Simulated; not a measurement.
**Single-point calculation of CdAg$_{4}$**

CdAg$_{4}$ (slab, 5 atoms in the cell), computed with DFT, LDA, PAW with the program's default frozen-core files, scalar-relativistic, no spin polarisation.

It belongs to a series of runs on one base structure; here: Cd in place of Ag in the middle layer, PAW files. Figures and captions count atoms from 1; the log counts them from 0 in places.

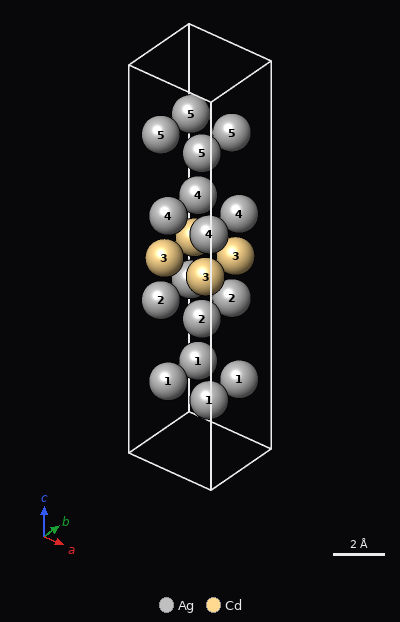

**Figure 1.** The input geometry (spheres-only view of the 2 × 2 repeat of the cell, with the vacuum cut short, seen slightly off an axis; atoms are numbered from 1 in the order of the input).

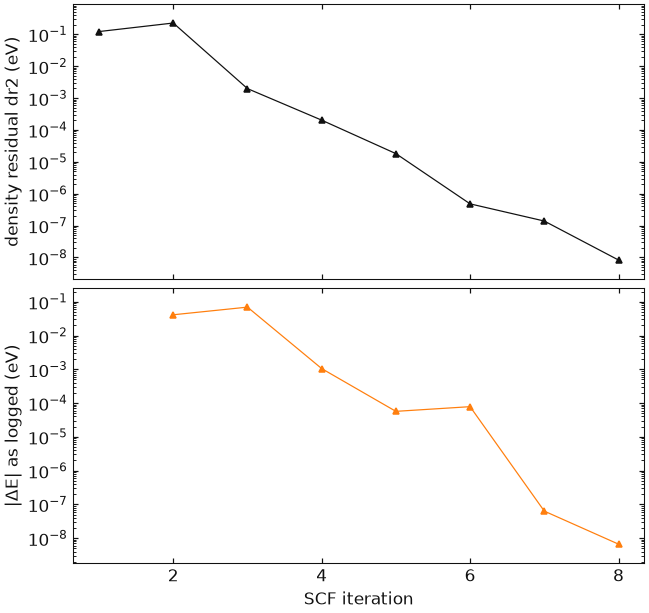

**Figure 2.** Convergence of the self-consistent field: density residual dr2 and size of the energy change against the SCF iteration. The residual falls almost steadily, with no more than small rises.

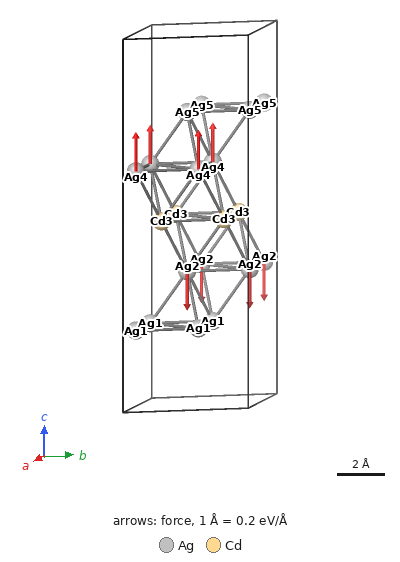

**Figure 3.** Forces on the atoms as red arrows (ball-and-stick view of the 2 × 2 repeat of the cell, with the vacuum cut short, seen slightly off an axis; atoms are numbered from 1 in the order of the input); the smallest are left out. The largest act on Ag2, Ag4 (0.34 eV/Å). The geometry is not a stationary point of this energy.

The input and output of the run follow.

## Input
```yaml
crystal:
  lattice:
    - [2.8297444621, 0.0, 0.0]
    - [-1.4148722311, 2.4506305904, 0.0]
    - [0.0, 0.0, 25.2419]
  atoms:
    - { symbol: Ag, position: [0.8333333333, 0.1666666667, 0.3173002642] }
    - { symbol: Ag, position: [0.1666666667, 0.8333333333, 0.4085012039] }
    - { symbol: Cd, position: [0.5, 0.5, 0.4999999991] }
    - { symbol: Ag, position: [0.8333333333, 0.1666666667, 0.5914987965] }
    - { symbol: Ag, position: [0.1666666667, 0.8333333333, 0.6826997363] }
kpoints:
  mp_grid: { grid: [13, 13, 1] }
scf:
  occupations: { method: fermi_dirac, width: 0.1 }
hamiltonian:
  xc: lda
  pseudopotentials: { kind: paw }
output:
  forces: true
  stress: true
  eigenvalues: true
efield:
  axis: 3
  amplitude: 0
  dipole_correction: true
```

Command:
```bash
dft run input.yaml --threads 2 --pin off --max-ram 4096MiB --backend cpu --events-out ev --progress --plain --runs-dir out
```

## Log
```
Engine: dft, x86_64-unknown-linux-gnu
Pseudopotentials: kind: paw
Pseudopotential: Ag, paw, valence charge 19, recommended cutoff 420 eV (normal), Ag.paw
Pseudopotential: Cd, paw, valence charge 20, recommended cutoff 420 eV (normal), Cd.paw
Functional definition: SPW92
  exchange = slater_x
  correlation = pw_c
Crystal: 5 atoms, lattice volume = 175.044 Å³
Basis set: ecut = 420 eV, 3445 PW (Γ)
Bands: 58, of which v1, the nominal top of the filled ones, is band 48 counted from 1 (47 counted from 0)
Symmetry: 6 space group operations
k-points: 21 of 169 (time reversal used)
Non-local potential: Ag, projectors of the file, l = 0: 3, l = 1: 2, l = 2: 2, l = 3: 1
Non-local potential: Cd, projectors of the file, l = 0: 3, l = 1: 2, l = 2: 2, l = 3: 1
PAW form: soft (Blöchl's): semilocal exchange-correlation on the pseudo side does not see the compensation charge
PAW frozen core: Ag, regenerated for the run's functional, and the local potential with it (the file was generated under x = pbe(κ = 0.804, μ = 0.2195149727645171), c = pbe(β = 0.06672455060314922))
PAW frozen core: Cd, regenerated for the run's functional, and the local potential with it (the file was generated under x = pbe(κ = 0.804, μ = 0.2195149727645171), c = pbe(β = 0.06672455060314922))
PAW one-centre angular grid: Ag, 590 points (default); XC on 64 Gauss nodes
PAW one-centre angular grid: Cd, 590 points (default); XC on 64 Gauss nodes
Initial density: superposition of atomic densities (neutral atoms: chi_scale 0, normalization atom), corrected by the library's trained network
Initial wavefunctions: pseudopotential atomic-orbital guess
Functional: x = slater, c = lda
SCF iter   1: F=—  HF=-37949.532495 eV  |F-HF|=—  |Δ(HF+E_count)|=         —  Δρ=8.83e-3  dr2=1.22e-1  ethr=1.77e-3  p=-0.000 e·Å  D=-2.43e-9 V/Å  ΔV_dip=0.00 eV  dr2_dipole=2.17e-7  V_vac-E_F(+/−)=4.93/4.93 eV  ⟨swp⟩=8.8  Hψ=5274  notcnv=0  defer=28
efield: sawtooth ramp at fractional position 0.9500 (placed from the atoms, in the widest stretch of the axis that holds none; the zero of the levels goes with the place), width 0.1000; the density the first Hamiltonian is built on has a dipole p = -0.000 e·Å; the dipole correction subtracts the counter field D = -2.43e-9 V/Å, which shifts the + side's vacuum level by +0.00 eV against the − side's; the planar-averaged density in the ramp window peaks in size at 2.6e-5 e/Å³
preconditioner: auto → LDOS  [metal: Δε(μ)=0.070 eV  Ē_g=10.845 eV  σ=0.100 eV  W_gap=0.17  n_scr=18 (ndim 8)  ℏωp=21.0 eV  f_vac=0.508  D(μ)=1.83/eV (n_scr^D=10)  β→1.0]
SCF iter   2: F=—  HF=-37949.573650 eV  |F-HF|=—  |Δ(HF+E_count)|=   4.12e-2  Δρ=1.28e-2  dr2=2.26e-1  ethr=1.27e-4  p=-0.000 e·Å  D=-6.81e-7 V/Å  ΔV_dip=0.00 eV  dr2_dipole=1.23e-7  V_vac-E_F(+/−)=5.01/5.01 eV  ⟨swp⟩=2.7  Hψ=2615  notcnv=0  defer=52
SCF iter   3: F=—  HF=-37949.504206 eV  |F-HF|=—  |Δ(HF+E_count)|=   6.94e-2  Δρ=1.19e-3  dr2=1.98e-3  ethr=1.27e-4  p=0.000 e·Å  D=6.52e-7 V/Å  ΔV_dip=-0.00 eV  dr2_dipole=6.07e-8  V_vac-E_F(+/−)=4.97/4.97 eV  ⟨swp⟩=2.1  Hψ=2279  notcnv=0  defer=52
SCF iter   4: F=—  HF=-37949.503161 eV  |F-HF|=—  |Δ(HF+E_count)|=   1.05e-3  Δρ=3.26e-4  dr2=2.03e-4  ethr=2.06e-6  p=-0.000 e·Å  D=-2.31e-7 V/Å  ΔV_dip=0.00 eV  dr2_dipole=9.53e-9  V_vac-E_F(+/−)=4.97/4.97 eV  ⟨swp⟩=3.8  Hψ=2980  notcnv=0  defer=52
SCF iter   5: F=—  HF=-37949.503104 eV  |F-HF|=—  |Δ(HF+E_count)|=   5.68e-5  Δρ=8.43e-5  dr2=1.81e-5  ethr=2.11e-7  p=-0.000 e·Å  D=-6.90e-7 V/Å  ΔV_dip=0.00 eV  dr2_dipole=4.46e-9  V_vac-E_F(+/−)=4.97/4.97 eV  ⟨swp⟩=2.0  Hψ=2044  notcnv=0  defer=52
SCF iter   6: F=—  HF=-37949.503182 eV  |F-HF|=—  |Δ(HF+E_count)|=   7.82e-5  Δρ=1.76e-5  dr2=4.81e-7  ethr=1.89e-8  p=-0.000 e·Å  D=-6.42e-7 V/Å  ΔV_dip=0.00 eV  dr2_dipole=2.74e-10  V_vac-E_F(+/−)=4.96/4.96 eV  ⟨swp⟩=2.2  Hψ=1907  notcnv=0  defer=52
SCF iter   7: F=—  HF=-37949.503182 eV  |F-HF|=—  |Δ(HF+E_count)|=   6.30e-8  Δρ=7.51e-6  dr2=1.39e-7  ethr=1.04e-10  p=-0.000 e·Å  D=-4.43e-7 V/Å  ΔV_dip=0.00 eV  dr2_dipole=3.72e-11  V_vac-E_F(+/−)=4.96/4.96 eV  ⟨swp⟩=15.1  Hψ=6137  notcnv=0
SCF iter   8: F=-37949.503182 eV  HF=-37949.503182 eV  |F-HF|=3.86e-9  |Δ(HF+E_count)|=   6.62e-9  Δρ=1.60e-6  dr2=8.32e-9  ethr=1.04e-10  p=-0.000 e·Å  D=-2.33e-7 V/Å  ΔV_dip=0.00 eV  dr2_dipole=1.90e-12  V_vac-E_F(+/−)=4.96/4.96 eV  ⟨swp⟩=5.8  Hψ=4314  notcnv=0
SCF 1 converged in 8 iterations: F = -37949.503182 eV  dr2 = 8.32e-9
  greatest PAW one-centre occupation: 1.002 electrons in one spin orbital (limit 2), on the Ag atom at site 1 (counted from 0), in its partial waves of l = 0
SCF converged after 8 iterations
Free energy (F): -37949.503182 eV
Harris-Foulkes:  -37949.503182 eV  (|F-HF|=3.86e-9)
Internal energy: -37949.446291 eV  (E = F + TS)
E sigma→0 (E₀):  -37949.474736 eV
Entropy (-TS):   -0.056892 eV (-11.378 meV/atom)
Fermi energy:    6.014094 eV
Dipole field:    D = -0.000002 V/Å  (p = -0.000002 e·Å, saw-weighted, corrected)
Work function:   Φ+ = 4.9604 eV   Φ− = 4.9604 eV
Levels:          The Fermi level and band energies are counted from a zero that moves with the ramp; work functions are not
--- Per-component energies (eV) ---
  E_band       = -2384.345332
  E_kinetic    = 2620.581930
  E_local      = -165092.483752  (includes V_loc(G=0)·N_el)
  E_nonlocal   = 384.630784
  E_hartree    = 81528.908537
  E_xc         = -913.357838
  E_vxc        = -1163.889491  (∫ρ·V_xc dr)
  E_paw        = -19026.624365  (= ΣΔE_a)
  E_vpaw       = -2190.970535  (= ΣTr[D̂ρ^β])
  E_aug_tail   = 0.000989  (compensation charges beyond the density's cutoff)
  E_efield     = 0.000000  (sawtooth field / dipole correction)
  E_vefield    = 0.000000  (∫n·V_field dr)
  E_ewald      = 62545.231625
  E_core_change = 3.665799  (= ΣΔE_core)
  E_smearing   = -0.056892  (= −TS)
  E_closure    = -0.000000  (closes the sum)
  Σ components = -37949.503182   (vs F -37949.503182, Δ=0.00e0)
--- Forces (eV/Å), atoms counted from 1 ---
  atom   1  Ag     0.00000000     0.00000000     0.01058524
  atom   2  Ag     0.00000000     0.00000000    -0.34382201
  atom   3  Cd     0.00000000     0.00000000     0.00000013
  atom   4  Ag     0.00000000    -0.00000000     0.34382122
  atom   5  Ag    -0.00000000     0.00000000    -0.01058515
  max |Σ_I F_I| component: 5.65e-7 eV/Å
--- Stress (GPa, compression-positive) ---
        0.927555      -0.000000       0.000000
        0.000000       0.927555      -0.000000
        0.000000      -0.000000       1.364866
  P = ⅓ Tr σ = 1.0733 GPa (10.733 kbar)
--- Band table (eV; the first three rows and the last of 21) ---
  k-point 0: bands = ["-97.2319", "-86.2795", "-86.2795", "-85.5972", "-85.5972", "-58.3341", "-58.3341", "-58.3270", "-49.8554", "-49.8547", "-49.7321", "-49.7321", "-49.7321", "-49.7321", "-49.1267", "-49.1267", "-49.0669", "-49.0669", "-49.0669", "-49.0669", "-4.6296", "-3.7630", "-3.7630", "-3.3660", "-2.8897", "-2.8897", "-1.6898", "-0.6225", "-0.6042", "-0.5725", "0.7476", "0.8210", "0.8210", "0.8652", "0.8652", "1.2732", "1.3894", "1.3894", "1.4065", "1.4065", "2.0066", "2.0066", "2.0473", "2.0473", "2.3709", "2.8313", "2.8313", "2.8430", "2.8430", "4.9439", "5.7117", "9.8652", "10.7722", "10.9534", "12.1255", "12.7355", "14.7393", "14.8480"]
  k-point 1: bands = ["-97.2313", "-86.2786", "-86.2786", "-85.5963", "-85.5963", "-58.3400", "-58.3356", "-58.3263", "-49.8541", "-49.8535", "-49.7415", "-49.7414", "-49.7344", "-49.7344", "-49.1257", "-49.1257", "-49.0761", "-49.0761", "-49.0692", "-49.0692", "-4.5236", "-3.8007", "-3.6897", "-3.2515", "-3.0118", "-2.9048", "-1.4815", "-0.4990", "-0.4943", "-0.4604", "0.7557", "0.7972", "0.8090", "0.9131", "0.9548", "1.1572", "1.2800", "1.3996", "1.4493", "1.4707", "1.7600", "2.0102", "2.0407", "2.0442", "2.5826", "2.7186", "2.8264", "2.8389", "2.8991", "5.2002", "6.0669", "9.9718", "10.9137", "11.1027", "12.2822", "12.8629", "14.8839", "14.9727"]
  k-point 2: bands = ["-97.2298", "-86.2761", "-86.2761", "-85.5939", "-85.5939", "-58.3562", "-58.3398", "-58.3245", "-49.8506", "-49.8500", "-49.7673", "-49.7673", "-49.7409", "-49.7409", "-49.1230", "-49.1230", "-49.1016", "-49.1016", "-49.0757", "-49.0757", "-4.3189", "-3.8508", "-3.4821", "-3.2883", "-2.9462", "-2.8795", "-0.9593", "-0.2890", "-0.1950", "-0.1296", "0.6304", "0.6471", "0.8654", "1.0103", "1.0317", "1.1725", "1.2069", "1.3649", "1.5580", "1.5645", "1.5955", "2.0039", "2.0889", "2.1049", "2.3298", "2.6726", "2.8113", "2.8258", "3.5134", "5.7997", "6.9492", "10.3056", "11.3373", "11.5515", "12.7495", "13.2459", "15.3117", "15.3503"]
  k-point 20: bands = ["-97.2214", "-86.2621", "-86.2621", "-85.5799", "-85.5799", "-58.4130", "-58.3981", "-58.3138", "-49.8571", "-49.8570", "-49.8333", "-49.8332", "-49.8306", "-49.8306", "-49.1900", "-49.1900", "-49.1667", "-49.1667", "-49.1079", "-49.1079", "-3.9332", "-3.7779", "-3.7148", "-3.4616", "-3.2695", "0.0659", "0.1198", "0.2963", "0.3023", "0.5161", "0.5389", "0.6751", "0.7973", "0.9734", "0.9789", "1.5304", "1.5352", "1.7421", "1.7487", "2.1623", "2.1762", "2.3095", "2.4184", "2.7661", "2.7953", "6.3249", "8.2309", "8.2840", "8.5989", "9.5122", "10.4116", "10.6332", "10.8758", "11.8173", "11.8667", "12.5759", "13.1609", "13.4637"]
```

## Summary

- outcome: converged
- electrons treated: 96
- free energy: −37949.5032 eV
- Fermi energy: 6.014 eV
- largest force (length of the vector): 0.344 eV/Å
- hardware: 2 threads of Intel Xeon (Sapphire Rapids), 32 GiB of memory available, shared host
- wall time: 7 s (CPU time 14 s)
- peak memory: 0.54 GiB
